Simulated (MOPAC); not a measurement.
**Run report: SnH₂S₂F₂, frequency calculation (part 1 of 2)**

The run: frequency calculation of SnH₂S₂F₂. Method and program: PM7, closed shell, dispersion built in (MOPAC 23.2.5).

The geometry was optimised with PM7.

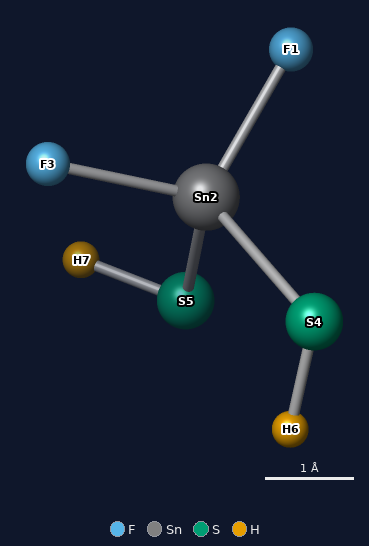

Fig. 1: The structure (ball-and-stick view, seen at a tilt; atoms are numbered from 1 in the order of the input). Sticks mark near contacts. Bond lengths as drawn: F–Sn 1.95 Å, H–S 1.35 Å and S–Sn 2.42 Å.

Summary

| quantity | value |
| --- | --- |
| outcome | converged |
| heat of formation | −146.06 kcal/mol |
| basis functions | 32 |
| zero-point energy | 0.021152 hartree |
| wavenumbers, lowest and highest | 62 and 2503 cm⁻¹ |
| hardware | 1 thread of Intel Xeon @ 2.50GHz (Skylake/Cascade Lake), 192 GiB of memory available, shared host |
| wall time | 31 s |
| peak memory | 0.09 GiB |

Remarks

MOPAC's energies along a path are heats of formation.

The input (f2h2s2sn.mop)
```
PM7 FORCE THERMO(298,398,100) AUX(PRECISION=6) T=10M THREADS=1
F2H2S2Sn

F 0.248903 1 -2.382436 1 0.495770 1
Sn 0.149689 1 -0.444605 1 0.298041 1
F 1.686559 1 0.374040 1 1.181457 1
S -1.939413 1 0.342481 1 1.233263 1
S 0.231192 1 0.202707 1 -2.035262 1
H -2.219545 1 1.385659 1 0.430252 1
H 1.554008 1 0.391896 1 -2.206467 1
```

Run as:
```bash
mopac f2h2s2sn.mop
```

The program's output
```
MOPAC v23.2.5
PM7 CALCULATION RESULTS

 *  PM7        - The PM7 Hamiltonian to be used
 *  FORCE      - FORCE CALCULATION SPECIFIED
 *  THREADS=1  - MULTI-THREADING NOT USED
 *  AUX        - OUTPUT AUXILIARY INFORMATION
 *  THERMO     - THERMODYNAMIC QUANTITIES TO BE CALCULATED
PM7 FORCE THERMO(298,398,100) AUX(PRECISION=6) T=10M THREADS=1
 F2H2S2Sn

   ATOM   CHEMICAL          X               Y               Z
  NUMBER   SYMBOL      (ANGSTROMS)     (ANGSTROMS)     (ANGSTROMS)

     1       F          0.24890300  *  -2.38243600  *   0.49577000  *
     2      Sn          0.14968900  *  -0.44460500  *   0.29804100  *
     3       F          1.68655900  *   0.37404000  *   1.18145700  *
     4       S         -1.93941300  *   0.34248100  *   1.23326300  *
     5       S          0.23119200  *   0.20270700  *  -2.03526200  *
     6       H         -2.21954500  *   1.38565900  *   0.43025200  *
     7       H          1.55400800  *   0.39189600  *  -2.20646700  *

          CARTESIAN COORDINATES

    NO.       ATOM           X           Y           Z

     1         F          0.2489     -2.3824      0.4958
     2        Sn          0.1497     -0.4446      0.2980
     3         F          1.6866      0.3740      1.1815
     4         S         -1.9394      0.3425      1.2333
     5         S          0.2312      0.2027     -2.0353
     6         H         -2.2195      1.3857      0.4303
     7         H          1.5540      0.3919     -2.2065

           Empirical Formula: H2 F2 Sn S2  =     7 atoms

      MOLECULAR POINT GROUP   :   C1

      RHF CALCULATION, NO. OF DOUBLY OCCUPIED LEVELS = 16

 ALL CONVERGERS ARE NOW FORCED ON
 SHIFT=10, PULAY ON, CAMP-KING ON
 AND ITERATION COUNTER RESET

          HEAT OF FORMATION =    -146.056628 KCALS/MOLE

          CARTESIAN COORDINATE DERIVATIVES

   NUMBER  ATOM         X            Y            Z

     1       F      0.003593    -0.000427     0.001674
     2      Sn     -0.010378    -0.018931     0.003460
     3       F      0.005846     0.027956    -0.002627
     4       S      0.006521    -0.004971    -0.010373
     5       S      0.003766    -0.002110    -0.001850
     6       H     -0.007238     0.000112     0.005118
     7       H     -0.002112    -0.001631     0.004594

 DIPOLE           X         Y         Z       TOTAL
 POINT-CHG.     2.788    -2.041     0.889     3.568
 HYBRID        -0.716     1.227     0.224     1.438
 SUM            2.072    -0.814     1.113     2.489

          GRADIENT NORM =   0.04025

          TIME FOR SCF CALCULATION =    0.50

          TIME FOR DERIVATIVES     =    0.01

          MOLECULAR WEIGHT =  222.82

          ROTATIONAL CONSTANTS IN CM(-1)

          A =    0.06263387   B =    0.04755009   C =    0.03918183

           PRINCIPAL MOMENTS OF INERTIA IN UNITS OF 10**(-40)*GRAM-CM**2

          A =      446.9267   B =      588.7003   C =      714.4320

          ORIENTATION OF MOLECULE IN FORCE CALCULATION

    NO.       ATOM         X         Y         Z

     1          F      -2.0926    0.1808   -0.0144
     2         Sn      -0.1422    0.1808   -0.0144
     3          F       0.5034    2.0235   -0.0144
     4          S       0.6513   -1.0416   -1.9469
     5          S       0.7334   -0.8890    1.9754
     6          H       1.7834   -1.5934   -1.4722
     7          H       0.8714    0.1678    2.7993

    FIRST DERIVATIVES WILL BE USED IN THE CALCULATION OF SECOND DERIVATIVES

          ESTIMATED TIME TO COMPLETE CALCULATION =       21.49 SECONDS

    FOR POINT-GROUP C1   THERE ARE   1 UNIQUE SYMMETRY FUNCTIONS.

 ALL CONVERGERS ARE NOW FORCED ON
 SHIFT=10, PULAY ON, CAMP-KING ON
 AND ITERATION COUNTER RESET

 ALL CONVERGERS ARE NOW FORCED ON
 SHIFT=10, PULAY ON, CAMP-KING ON
 AND ITERATION COUNTER RESET

 STEP:   1 TIME =     1.27 SECS, INTEGRAL =      1.27 TIME LEFT:    598.22

 ALL CONVERGERS ARE NOW FORCED ON
 SHIFT=10, PULAY ON, CAMP-KING ON
 AND ITERATION COUNTER RESET

 STEP:   2 TIME =     0.55 SECS, INTEGRAL =      1.82 TIME LEFT:    597.67

 ALL CONVERGERS ARE NOW FORCED ON
 SHIFT=10, PULAY ON, CAMP-KING ON
 AND ITERATION COUNTER RESET

 ALL CONVERGERS ARE NOW FORCED ON
 SHIFT=10, PULAY ON, CAMP-KING ON
 AND ITERATION COUNTER RESET

 STEP:   3 TIME =     1.19 SECS, INTEGRAL =      3.00 TIME LEFT:    596.48

 ALL CONVERGERS ARE NOW FORCED ON
 SHIFT=10, PULAY ON, CAMP-KING ON
 AND ITERATION COUNTER RESET

 ALL CONVERGERS ARE NOW FORCED ON
 SHIFT=10, PULAY ON, CAMP-KING ON
 AND ITERATION COUNTER RESET

 STEP:   4 TIME =     1.10 SECS, INTEGRAL =      4.11 TIME LEFT:    595.38

 ALL CONVERGERS ARE NOW FORCED ON
 SHIFT=10, PULAY ON, CAMP-KING ON
 AND ITERATION COUNTER RESET

 ALL CONVERGERS ARE NOW FORCED ON
 SHIFT=10, PULAY ON, CAMP-KING ON
 AND ITERATION COUNTER RESET

 STEP:   5 TIME =     1.75 SECS, INTEGRAL =      5.86 TIME LEFT:    593.63

 ALL CONVERGERS ARE NOW FORCED ON
 SHIFT=10, PULAY ON, CAMP-KING ON
 AND ITERATION COUNTER RESET

 ALL CONVERGERS ARE NOW FORCED ON
 SHIFT=10, PULAY ON, CAMP-KING ON
 AND ITERATION COUNTER RESET

 STEP:   6 TIME =     1.66 SECS, INTEGRAL =      7.52 TIME LEFT:    591.97

 ALL CONVERGERS ARE NOW FORCED ON
 SHIFT=10, PULAY ON, CAMP-KING ON
 AND ITERATION COUNTER RESET

 ALL CONVERGERS ARE NOW FORCED ON
 SHIFT=10, PULAY ON, CAMP-KING ON
 AND ITERATION COUNTER RESET

 STEP:   7 TIME =     1.59 SECS, INTEGRAL =      9.11 TIME LEFT:    590.38

 ALL CONVERGERS ARE NOW FORCED ON
 SHIFT=10, PULAY ON, CAMP-KING ON
 AND ITERATION COUNTER RESET

 ALL CONVERGERS ARE NOW FORCED ON
 SHIFT=10, PULAY ON, CAMP-KING ON
 AND ITERATION COUNTER RESET

 STEP:   8 TIME =     1.52 SECS, INTEGRAL =     10.63 TIME LEFT:    588.86

 ALL CONVERGERS ARE NOW FORCED ON
 SHIFT=10, PULAY ON, CAMP-KING ON
 AND ITERATION COUNTER RESET

 ALL CONVERGERS ARE NOW FORCED ON
 SHIFT=10, PULAY ON, CAMP-KING ON
 AND ITERATION COUNTER RESET

 STEP:   9 TIME =     1.03 SECS, INTEGRAL =     11.66 TIME LEFT:    587.82

 ALL CONVERGERS ARE NOW FORCED ON
 SHIFT=10, PULAY ON, CAMP-KING ON
 AND ITERATION COUNTER RESET

 ALL CONVERGERS ARE NOW FORCED ON
 SHIFT=10, PULAY ON, CAMP-KING ON
 AND ITERATION COUNTER RESET

 STEP:  10 TIME =     1.06 SECS, INTEGRAL =     12.72 TIME LEFT:    586.77

 ALL CONVERGERS ARE NOW FORCED ON
 SHIFT=10, PULAY ON, CAMP-KING ON
 AND ITERATION COUNTER RESET

 ALL CONVERGERS ARE NOW FORCED ON
 SHIFT=10, PULAY ON, CAMP-KING ON
 AND ITERATION COUNTER RESET

 STEP:  11 TIME =     1.43 SECS, INTEGRAL =     14.16 TIME LEFT:    585.33

 ALL CONVERGERS ARE NOW FORCED ON
 SHIFT=10, PULAY ON, CAMP-KING ON
 AND ITERATION COUNTER RESET

 ALL CONVERGERS ARE NOW FORCED ON
 SHIFT=10, PULAY ON, CAMP-KING ON
 AND ITERATION COUNTER RESET

 STEP:  12 TIME =     1.32 SECS, INTEGRAL =     15.47 TIME LEFT:    584.02

 ALL CONVERGERS ARE NOW FORCED ON
 SHIFT=10, PULAY ON, CAMP-KING ON
 AND ITERATION COUNTER RESET

 ALL CONVERGERS ARE NOW FORCED ON
 SHIFT=10, PULAY ON, CAMP-KING ON
 AND ITERATION COUNTER RESET

 STEP:  13 TIME =     1.36 SECS, INTEGRAL =     16.83 TIME LEFT:    582.66

 ALL CONVERGERS ARE NOW FORCED ON
 SHIFT=10, PULAY ON, CAMP-KING ON
 AND ITERATION COUNTER RESET

 ALL CONVERGERS ARE NOW FORCED ON
 SHIFT=10, PULAY ON, CAMP-KING ON
 AND ITERATION COUNTER RESET

 STEP:  14 TIME =     1.57 SECS, INTEGRAL =     18.40 TIME LEFT:    581.09

 ALL CONVERGERS ARE NOW FORCED ON
 SHIFT=10, PULAY ON, CAMP-KING ON
 AND ITERATION COUNTER RESET

 ALL CONVERGERS ARE NOW FORCED ON
 SHIFT=10, PULAY ON, CAMP-KING ON
 AND ITERATION COUNTER RESET

 STEP:  15 TIME =     1.86 SECS, INTEGRAL =     20.26 TIME LEFT:    579.23

 ALL CONVERGERS ARE NOW FORCED ON
 SHIFT=10, PULAY ON, CAMP-KING ON
 AND ITERATION COUNTER RESET

 ALL CONVERGERS ARE NOW FORCED ON
 SHIFT=10, PULAY ON, CAMP-KING ON
 AND ITERATION COUNTER RESET

 STEP:  16 TIME =     1.64 SECS, INTEGRAL =     21.90 TIME LEFT:    577.59

 ALL CONVERGERS ARE NOW FORCED ON
 SHIFT=10, PULAY ON, CAMP-KING ON
 AND ITERATION COUNTER RESET

 ALL CONVERGERS ARE NOW FORCED ON
 SHIFT=10, PULAY ON, CAMP-KING ON
 AND ITERATION COUNTER RESET

 STEP:  17 TIME =     1.39 SECS, INTEGRAL =     23.29 TIME LEFT:    576.20

 ALL CONVERGERS ARE NOW FORCED ON
 SHIFT=10, PULAY ON, CAMP-KING ON
 AND ITERATION COUNTER RESET

 ALL CONVERGERS ARE NOW FORCED ON
 SHIFT=10, PULAY ON, CAMP-KING ON
 AND ITERATION COUNTER RESET

 STEP:  18 TIME =     1.65 SECS, INTEGRAL =     24.94 TIME LEFT:    574.55

 ALL CONVERGERS ARE NOW FORCED ON
 SHIFT=10, PULAY ON, CAMP-KING ON
 AND ITERATION COUNTER RESET

 ALL CONVERGERS ARE NOW FORCED ON
 SHIFT=10, PULAY ON, CAMP-KING ON
 AND ITERATION COUNTER RESET

 STEP:  19 TIME =     1.68 SECS, INTEGRAL =     26.62 TIME LEFT:    572.87

 ALL CONVERGERS ARE NOW FORCED ON
 SHIFT=10, PULAY ON, CAMP-KING ON
 AND ITERATION COUNTER RESET

 ALL CONVERGERS ARE NOW FORCED ON
 SHIFT=10, PULAY ON, CAMP-KING ON
 AND ITERATION COUNTER RESET

 STEP:  20 TIME =     1.69 SECS, INTEGRAL =     28.30 TIME LEFT:    571.18

 ALL CONVERGERS ARE NOW FORCED ON
 SHIFT=10, PULAY ON, CAMP-KING ON
 AND ITERATION COUNTER RESET

 ALL CONVERGERS ARE NOW FORCED ON
 SHIFT=10, PULAY ON, CAMP-KING ON
 AND ITERATION COUNTER RESET

 STEP:  21 TIME =     1.65 SECS, INTEGRAL =     29.96 TIME LEFT:    569.53

(To convert to Hartree/Bohr^2, multiply by (10^(-21) x N x a0^2)/(4.184 x 627.51) =  0.0642)

           FORCE MATRIX IN MILLIDYNES/ANGSTROM

                  F  1      Sn  2       F  3       S  4       S  5       H  6
 ------------------------------------------------------------------------------
     F    1   4.002513
    Sn    2   3.924146   8.283430
     F    3   0.083994   3.882101   3.969844
     S    4   0.093618   2.411461   0.086267   4.701972
     S    5   0.086829   2.411324   0.115131   0.111668   4.683035
     H    6   0.019321   0.250051   0.010931   3.581800   0.014891   3.621874
     H    7   0.010736   0.243912   0.024338   0.023396   3.562748   0.003146

                  H  7
 ------------------
     H    7   3.605380

          HEAT OF FORMATION =    -146.056628 KCALS/MOLE

          ZERO POINT ENERGY      13.273 KCAL/MOL

           NORMAL COORDINATE ANALYSIS (Total motion = 1 Angstrom)

   Root No.       1         2         3         4         5         6         7         8

                 1 A       2 A       3 A       4 A       5 A       6 A       7 A       8 A

                  62.2      70.8      99.1     116.0     121.0     138.3     149.6     399.1

           1   -0.0019   -0.0064   -0.0320    0.0378   -0.0308    0.0024   -0.0239   -0.0557
           2    0.0106   -0.0245    0.0335   -0.0558    0.1565   -0.0369   -0.1368   -0.0027
           3   -0.0047   -0.0389   -0.0422   -0.1703   -0.0554    0.2618   -0.0273   -0.0014
           4   -0.0022   -0.0069   -0.0322    0.0377   -0.0308    0.0024   -0.0217   -0.0374
           5   -0.0016   -0.0049    0.0325    0.0155   -0.0435    0.0091    0.0193    0.0507
           6   -0.0000    0.0016   -0.0007   -0.0013   -0.0047   -0.0729    0.0022   -0.0032
           7    0.0180    0.0470   -0.0049   -0.0888    0.0177    0.0209    0.1575    0.0195
           8   -0.0080   -0.0230    0.0232    0.0598   -0.0609    0.0038   -0.0419    0.0473
           9    0.0053    0.0305    0.0366    0.1761    0.1005    0.2405    0.0132    0.0013
          10   -0.0118   -0.0125    0.0545   -0.1201    0.0383    0.0462   -0.0077    0.0739
          11   -0.0152    0.0107   -0.0831   -0.0758    0.0279   -0.0799    0.0188   -0.1135
          12    0.0045   -0.0109    0.1064   -0.0068   -0.0205   -0.0075    0.0120   -0.1779
          13    0.0096   -0.0062    0.0733    0.0203    0.0938   -0.0706    0.0236    0.0825
          14    0.0051    0.0249   -0.0698    0.0211    0.0798    0.0623    0.0227   -0.0946
          15   -0.0025    0.0193   -0.1026    0.0078    0.0074   -0.0189   -0.0184    0.1868
          16    0.3176    0.1165    0.1007   -0.1394   -0.1149    0.0577   -0.1419    0.0519
          17    0.5040    0.2075    0.0634   -0.1579   -0.2018   -0.0072   -0.1887   -0.0815
          18   -0.1774   -0.0898    0.1697   -0.0588    0.0786    0.0534    0.0916   -0.1037
          19   -0.2909    0.5247    0.3191   -0.1654   -0.2151   -0.0076   -0.3293    0.0633
          20   -0.0415    0.1311   -0.0986   -0.0015    0.0942    0.1175   -0.0371   -0.1127
          21    0.1069   -0.2049   -0.1080    0.0682    0.0429   -0.0979    0.1170    0.2016

   Root No.       9        10        11        12        13        14        15

                 9 A      10 A      11 A      12 A      13 A      14 A      15 A

                 422.0     631.2     652.5     700.8     720.9    2497.9    2503.3

           1   -0.0008   -0.3073    0.3172    0.0078   -0.0119    0.0001    0.0001
           2    0.0004    0.0030   -0.0007    0.0011   -0.0009   -0.0001   -0.0000
           3   -0.0070    0.0005   -0.0004    0.0008   -0.0025   -0.0000   -0.0001
           4   -0.0001    0.0327   -0.0649   -0.0029    0.0061   -0.0001   -0.0001
           5    0.0041   -0.0559   -0.0402   -0.0064   -0.0032    0.0001    0.0001
           6    0.1075   -0.0004    0.0008   -0.0035    0.0019   -0.0002    0.0002
           7    0.0042    0.1132    0.0903    0.0060    0.0002   -0.0000   -0.0001
           8    0.0069    0.3334    0.2589    0.0134    0.0025   -0.0001   -0.0000
           9   -0.0060   -0.0011   -0.0015    0.0034   -0.0002   -0.0001   -0.0001
          10    0.0804   -0.0028   -0.0009    0.0006   -0.0099   -0.0003   -0.0250
          11   -0.1181    0.0073   -0.0011    0.0025   -0.0037    0.0001    0.0121
          12   -0.1870    0.0155   -0.0053    0.0040   -0.0287   -0.0001   -0.0108
          13   -0.0828   -0.0028    0.0028   -0.0081   -0.0024   -0.0029    0.0000
          14    0.1007   -0.0005   -0.0078    0.0294    0.0061   -0.0236    0.0003
          15   -0.1926   -0.0074    0.0037   -0.0082   -0.0024   -0.0180    0.0003
          16    0.0739    0.0221   -0.0291    0.0213   -0.1447    0.0113    0.8063
          17   -0.1269   -0.0507    0.0471   -0.0519    0.3441   -0.0053   -0.3971
          18   -0.2069   -0.1100    0.1221   -0.1117    0.7255    0.0040    0.3267
          19   -0.0495   -0.0403   -0.0734    0.2968    0.0430    0.1022   -0.0016
          20    0.0593    0.0766    0.1087   -0.4810   -0.0740    0.7420   -0.0100
          21   -0.1328   -0.0935   -0.1286    0.5772    0.0907    0.5945   -0.0083

           MASS-WEIGHTED COORDINATE ANALYSIS (NORMAL COORDINATES)

   Root No.       1         2         3         4         5         6         7         8
```
